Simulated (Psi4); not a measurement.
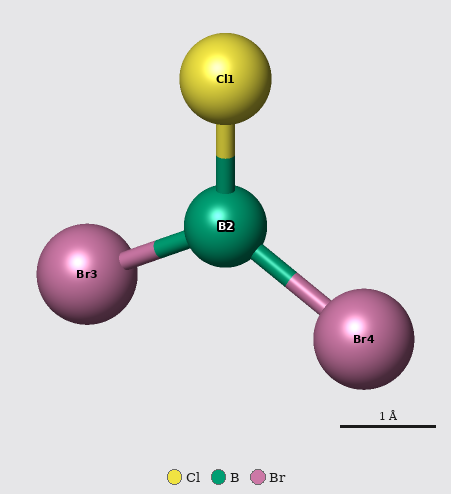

The input geometry (ball-and-stick view, seen at an oblique angle; atoms are numbered from 1 in the order of the input). Bond lengths as drawn: B–Br 1.90 Å and B–Cl 1.73 Å.

## BBr₂Cl: property calculation

- system: BBr₂Cl
- method: PBE/cc-pV(T+d)Z, RKS (Psi4 1.11)

The geometry comes from this level: PBE0-D4/def2-TZVP.

### Input (calc.dat)
```
memory 1.6 GB

molecule system {
  Cl    -0.203300    -1.644940     0.633550
  B     -0.004820    -0.039040     0.015030
  Br     1.283490     1.123730     0.785650
  Br    -1.075360     0.560270    -1.434250
  symmetry c1
}

set basis cc-pV(T+d)Z
set puream true
set scf_type df
set dft_radial_points 99
set dft_spherical_points 590
set df_basis_scf def2-universal-jkfit

energy_value, wavefunction = energy("pbe", return_wfn=True)
oeprop(wavefunction, "DIPOLE", "QUADRUPOLE", "MULLIKEN_CHARGES", "LOWDIN_CHARGES")
```

Run on 1 thread of Intel Xeon @ 2.70GHz, 189 GiB of memory available, shared host.

Launch command:
```bash
psi4 -i calc.dat -o calc.out -n 1
```

### The program's output
```
Psi4 1.11 release

   => Loading Basis Set <=

    Name: CC-PV(T+D)Z
    Role: ORBITAL
    Keyword: BASIS

         ---------------------------------------------------------
                                   SCF
                              RKS Reference
                        1 Threads,   1525 MiB Core
         ---------------------------------------------------------

  ==> Geometry <==

    Molecular point group: c1
    Full point group: C1

    Geometry (in Angstrom), charge = 0, multiplicity = 1:

       Center              X                  Y                   Z               Mass
    ------------   -----------------  -----------------  -----------------  -----------------
         CL          -0.248748316274    -2.012661090336     0.775180748027    34.968852682000
         B           -0.050268316274    -0.406761090336     0.156660748027    11.009305360000
         BR           1.238041683726     0.756008909664     0.927280748027    78.918337600000
         BR          -1.120808316274     0.192548909664    -1.292619251973    78.918337600000

  Running in c1 symmetry.

  Rotational constants: A =      0.08094  B =      0.03952  C =      0.02656 [cm^-1]
  Rotational constants: A =   2426.66049  B =   1184.83802  C =    796.12371 [MHz]
  Nuclear repulsion =  520.816737110010990

  Charge       = 0
  Multiplicity = 1
  Electrons    = 92
  Nalpha       = 46
  Nbeta        = 46

  ==> Algorithm <==

  SCF Algorithm Type is DF.
  DIIS enabled.
  MOM disabled.
  Fractional occupation disabled.
  Guess Type is SAD.
  Energy threshold   = 1.00e-06
  Density threshold  = 1.00e-06
  Integral threshold = 1.00e-12

  ==> Primary Basis <==

  Basis Set: CC-PV(T+D)Z
    Blend: CC-PV(T+D)Z
    Number of shells: 53
    Number of basis functions: 155
    Number of Cartesian functions: 178
    Spherical Harmonics?: true
    Max angular momentum: 3

  ==> DFT Potential <==

   => LibXC <=

    Version 7.1.2

   => Composite Functional: PBE <=

    PBE GGA Exchange-Correlation Functional

    Deriv               =              1
    GGA                 =           TRUE
    Meta                =          FALSE

    Exchange Hybrid     =          FALSE
    MP2 Hybrid          =          FALSE

   => Exchange Functionals <=

    1.0000     XC_GGA_X_PBE

   => Correlation Functionals <=

    1.0000     XC_GGA_C_PBE

   => LibXC Density Thresholds  <==

    XC_GGA_C_PBE:  1.00E-12
    XC_GGA_X_PBE:  1.00E-15

   => Molecular Quadrature <=

    Radial Scheme          =       TREUTLER
    Pruning Scheme         =           NONE
    Nuclear Scheme         =       TREUTLER

    Blocking Scheme        =         OCTREE
    BS radius alpha        =              1
    Pruning alpha          =              1
    Radial Points          =             99
    Spherical Points       =            590
    Total Points           =         216411
    Total Blocks           =           1692
    Max Points             =            256
    Max Functions          =            155
    Weights Tolerance      =       1.00E-15

   => Loading Basis Set <=

    Name: DEF2-UNIVERSAL-JKFIT
    Role: JKFIT
    Keyword: DF_BASIS_SCF

  ==> Integral Setup <==

  DFHelper Memory: AOs need 0.141 GiB; user supplied 0.327 GiB.
  SCF_SUBTYPE=INCORE selected. In-core MEM_DF algorithm will be used.
  Using in-core AOs.

  ==> MemDFJK: Density-Fitted J/K Matrices <==

    J tasked:                   Yes
    K tasked:                    No
    wK tasked:                   No
    Memory [MiB]:               334
    Algorithm:                 Core
    Schwarz Cutoff:           1E-12
    Mask sparsity (%):       0.6243
    Fitting Condition:        1E-10

   => Auxiliary Basis Set <=

  Basis Set: DEF2-UNIVERSAL-JKFIT
    Blend: DEF2-UNIVERSAL-JKFIT
    Number of shells: 183
    Number of basis functions: 735
    Number of Cartesian functions: 986
    Spherical Harmonics?: true
    Max angular momentum: 5

  Cached 100.0% of DFT collocation blocks in 0.791 [GiB].

  Minimum eigenvalue in the overlap matrix is 1.9459229110E-03.
  Reciprocal condition number of the overlap matrix is 4.0105214418E-04.
    Using symmetric orthogonalization.

  ==> Pre-Iterations <==

  SCF Guess: Superposition of Atomic Densities via on-the-fly atomic UHF (no occupation information).

   -------------------------
    Irrep   Nso     Nmo
   -------------------------
     A        155     155
   -------------------------
    Total     155     155
   -------------------------

  ==> Iterations <==

                           Total Energy        Delta E     RMS |[F,P]|

   @DF-RKS iter SAD: -5629.94693209818342   -5.62995e+03   0.00000e+00
   @DF-RKS iter   1: -5631.99066939187742   -2.04374e+00   1.12637e-02 DIIS/ADIIS
   @DF-RKS iter   2: -5631.84105001411717    1.49619e-01   1.16708e-02 DIIS/ADIIS
   @DF-RKS iter   3: -5632.54857652853570   -7.07527e-01   1.82186e-03 DIIS/ADIIS
   @DF-RKS iter   4: -5632.58585193061845   -3.72754e-02   7.21857e-04 DIIS/ADIIS
   @DF-RKS iter   5: -5632.59148829209516   -5.63636e-03   2.85718e-04 DIIS/ADIIS
   @DF-RKS iter   6: -5632.59261568883812   -1.12740e-03   8.79439e-05 DIIS
   @DF-RKS iter   7: -5632.59272475176022   -1.09063e-04   4.13262e-06 DIIS
   @DF-RKS iter   8: -5632.59272499184681   -2.40087e-07   1.38336e-06 DIIS
   @DF-RKS iter   9: -5632.59272501647956   -2.46328e-08   4.06223e-07 DIIS
  Energy and wave function converged.

  ==> Post-Iterations <==

   Electrons on quadrature grid:
      Ntotal   =   91.9999996276 ; deviation = -3.724e-07

    Orbital Energies [Eh]
    ---------------------

    Doubly Occupied:

       1A   -481.040154     2A   -481.040154     3A   -100.724810
       4A    -61.845396     5A    -61.845379     6A    -55.758881
       7A    -55.758881     8A    -55.756911     9A    -55.756911
      10A    -55.755978    11A    -55.755977    12A     -9.210179
      13A     -8.436439    14A     -8.436439    15A     -7.032418
      16A     -7.027497    17A     -7.025045    18A     -6.644352
      19A     -6.310164    20A     -6.310163    21A     -6.303934
      22A     -6.303933    23A     -6.301160    24A     -6.301160
      25A     -2.513911    26A     -2.513899    27A     -2.512486
      28A     -2.512482    29A     -2.510511    30A     -2.510496
      31A     -2.505798    32A     -2.505797    33A     -2.505630
      34A     -2.505629    35A     -0.801994    36A     -0.746241
      37A     -0.728412    38A     -0.473016    39A     -0.399886
      40A     -0.391622    41A     -0.356412    42A     -0.302532
      43A     -0.298999    44A     -0.290783    45A     -0.284210
      46A     -0.262176

    Virtual:

      47A     -0.103590    48A     -0.022617    49A      0.032441
      50A      0.049786    51A      0.076630    52A      0.107573
      53A      0.116345    54A      0.154332    55A      0.189314
      56A      0.191915    57A      0.215799    58A      0.217895
      59A      0.220534    60A      0.241702    61A      0.242309
      62A      0.247280    63A      0.249667    64A      0.280898
      65A      0.292479    66A      0.321965    67A      0.323322
      68A      0.340463    69A      0.349012    70A      0.375637
      71A      0.383872    72A      0.492976    73A      0.506046
      74A      0.522664    75A      0.530255    76A      0.533360
      77A      0.544606    78A      0.593791    79A      0.636528
      80A      0.711847    81A      0.713373    82A      0.720815
      83A      0.746049    84A      0.874004    85A      0.929993
      86A      0.952217    87A      1.174642    88A      1.230368
      89A      1.241629    90A      1.296447    91A      1.305141
      92A      1.306739    93A      1.344541    94A      1.382714
      95A      1.385491    96A      1.391883    97A      1.392034
      98A      1.423707    99A      1.435138   100A      1.444082
     101A      1.456377   102A      1.526943   103A      1.564462
     104A      1.566453   105A      1.587761   106A      1.589092
     107A      1.605553   108A      1.621071   109A      1.632692
     110A      1.653788   111A      1.654245   112A      1.659650
     113A      1.680629   114A      1.690177   115A      1.691563
     116A      1.698594   117A      1.779982   118A      1.780011
     119A      1.815028   120A      1.817553   121A      1.820595
     122A      1.855565   123A      1.858528   124A      1.887808
     125A      1.903453   126A      1.920329   127A      1.962089
     128A      1.993698   129A      1.995309   130A      2.025910
     131A      2.136838   132A      2.139543   133A      2.151368
     134A      2.218123   135A      2.238017   136A      2.331240
     137A      2.355973   138A      2.364026   139A      2.436546
     140A      2.517119   141A      2.555846   142A      2.730024
     143A      2.739975   144A      2.848116   145A      3.064014
     146A      3.072760   147A      3.586418   148A      4.079076
     149A      5.281644   150A      6.267744   151A      7.872102
     152A      7.884954   153A      7.960865   154A      8.042153
     155A      8.140229

    Final Occupation by Irrep:
              A
    DOCC [    46 ]
    NA   [    46 ]
    NB   [    46 ]

  @DF-RKS Final Energy: -5632.59272501647956

   => Energetics <=

    Nuclear Repulsion Energy =            520.8167371100109904
    One-Electron Energy =               -8870.9468479763636424
    Two-Electron Energy =                2931.4549888929559529
    DFT Exchange-Correlation Energy =    -213.9176030430839432
    Empirical Dispersion Energy =           0.0000000000000000
    VV10 Nonlocal Energy =                  0.0000000000000000
    Total Energy =                      -5632.5927250164795623

Computation Completed

Properties will be evaluated at   0.000000,   0.000000,   0.000000 [a0]

Properties computed using the SCF density matrix

 Multipole Moments:

 ------------------------------------------------------------------------------------
     Multipole            Electronic (a.u.)      Nuclear  (a.u.)        Total (a.u.)
 ------------------------------------------------------------------------------------

 L = 1.  Multiply by 2.5417464519 to convert [e a0] to [Debye]
 Dipole X            :          0.7111552           -0.7122285           -0.0010733
 Dipole Y            :          5.7540520           -5.7627582           -0.0087062
 Dipole Z            :         -2.2161827            2.2195378            0.0033551
 Magnitude           :                                                    0.0093918

 ------------------------------------------------------------------------------------

	total time  =         27 seconds =       0.45 minutes

Properties will be evaluated at   0.000000,   0.000000,   0.000000 [a0]
OEProp: No title given, name of density matrix used for the following properties is 'SCF density'

 Multipole Moments:

 ------------------------------------------------------------------------------------
     Multipole            Electronic (a.u.)      Nuclear  (a.u.)        Total (a.u.)
 ------------------------------------------------------------------------------------

 L = 1.  Multiply by 2.5417464519 to convert [e a0] to [Debye]
 Dipole X            :          0.7111552           -0.7122285           -0.0010733
 Dipole Y            :          5.7540520           -5.7627582           -0.0087062
 Dipole Z            :         -2.2161827            2.2195378            0.0033551
 Magnitude           :                                                    0.0093918

 L = 2.  Multiply by 1.3450342976 to convert [e a0^2] to [Debye ang]
 Quadrupole XX       :       -392.2835193          352.3857819          -39.8977374
 Quadrupole XY       :       -120.7482826          120.7692104            0.0209279
 Quadrupole XZ       :       -312.6046074          312.7191225            0.1145152
 Quadrupole YY       :       -365.0098947          324.9412293          -40.0686655
 Quadrupole YZ       :         39.3911520          -39.3413817            0.0497703
 Quadrupole ZZ       :       -393.1443601          353.2250757          -39.9192844
 Traceless XX        :         -8.8042612            8.8684196            0.0641584
 Traceless YY        :         18.4693633          -18.5761330           -0.1067697
 Traceless ZZ        :         -9.6651021            9.7077134            0.0426114

 ------------------------------------------------------------------------------------
  Mulliken Charges: (a.u.)
   Center  Symbol    Alpha    Beta     Spin     Total
       1    CL     8.50609  8.50609  0.00000 -0.01218
       2     B     2.48120  2.48120  0.00000  0.03759
       3    BR    17.50635 17.50635  0.00000 -0.01271
       4    BR    17.50635 17.50635  0.00000 -0.01271

   Total alpha = 46.00000, Total beta = 46.00000, Total charge =  0.00000

  Lowdin Charges: (a.u.)
   Center  Symbol    Alpha    Beta     Spin     Total
       1    CL     8.21820  8.21820  0.00000  0.56360
       2     B     3.27133  3.27133  0.00000 -1.54267
       3    BR    17.25523 17.25523  0.00000  0.48954
       4    BR    17.25523 17.25523  0.00000  0.48953

  Total alpha = 46.00000, Total beta = 46.00000, Total charge =  0.00000

    Psi4 run time: 0:00:27.54
```

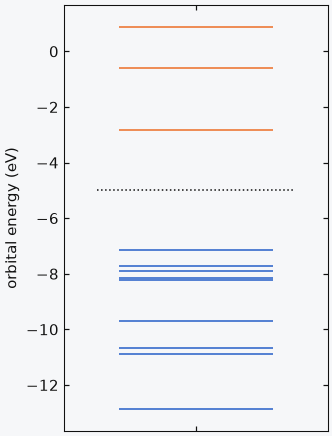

Orbital energies near the frontier; the dotted line parts filled from empty levels, and levels within 0.02 eV of each other stand side by side. Highest filled −7.13 eV, lowest empty −2.82 eV, 4.31 eV apart.

### Summary

```json
{"quantity": "outcome", "value": "converged"}
{"quantity": "total energy", "value": "−5632.592725 hartree"}
{"quantity": "basis functions", "value": "155"}
{"quantity": "HOMO", "value": "−7.13 eV"}
{"quantity": "LUMO", "value": "−2.82 eV"}
{"quantity": "dipole moment", "value": "0.02 D"}
{"quantity": "wall time", "value": "29 s"}
{"quantity": "peak memory", "value": "1.6 GiB"}
```
